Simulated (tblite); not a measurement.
Relaxed scan of C₅H₉FSi₂

The run: relaxed scan of C₅H₉FSi₂. Method and program: GFN2-xTB relaxed scan under a harmonic restraint, gas phase (tblite 0.8.0).

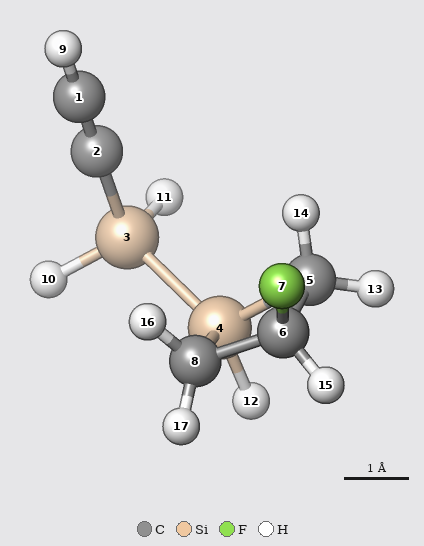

Figure 1. The structure (ball-and-stick view, seen at a tilt; atoms are numbered from 1 in the order of the input). Bond lengths as drawn: C–C 1.20 to 1.53 Å, C–F 1.38 Å, C–H 1.05 to 1.09 Å, C–Si 1.85 to 1.92 Å, H–Si 1.47 to 1.48 Å and Si–Si 2.31 Å.

**The input**
```
{"job": {"xc": "GFN2-xTB", "basis": "xTB", "coordinate": [["t", [4, 5, 7, 3], 1.0]], "kind": "drive"}, "charge": 0, "multiplicity": 1}
C      3.132031     1.131220     0.804681
C      2.634066     0.095787     0.448557
Si     1.792941    -1.458806    -0.097970
Si    -0.479932    -1.079051    -0.286670
C     -1.362656    -0.101312     1.110281
C     -1.932866     0.871824     0.077119
F     -1.821711     2.193306     0.466063
C     -1.069812     0.536493    -1.140365
H      3.579810     2.031462     1.116304
H      2.410206    -1.844921    -1.373520
H      2.115422    -2.486474     0.900651
H     -1.324122    -2.209539    -0.717369
H     -2.114397    -0.577991     1.733858
H     -0.670122     0.423622     1.766341
H     -2.998831     0.707203    -0.108206
H     -0.278490     1.277071    -1.244833
H     -1.618532     0.502135    -2.077871
```

The first line tells a small driver script what to run in tblite; the rest is the geometry in Å.

Machine: 1 CPU thread, shared host.

Command:
```bash
OMP_NUM_THREADS=1 python <driver script> task.json out
```

**The program's output**
```
point  coordinate     E/eV
  0      7.500     -635.98992
  1      0.200     -635.97854
  2     -7.100     -635.96879
  3    -14.300     -635.95980
```

**Summary**

| quantity | value |
| --- | --- |
| outcome | converged |
| wall time | 1.3 s |
| peak memory | 0.19 GiB |

Hardware: one thread of Arm Neoverse V1. The machine was shared with other jobs.
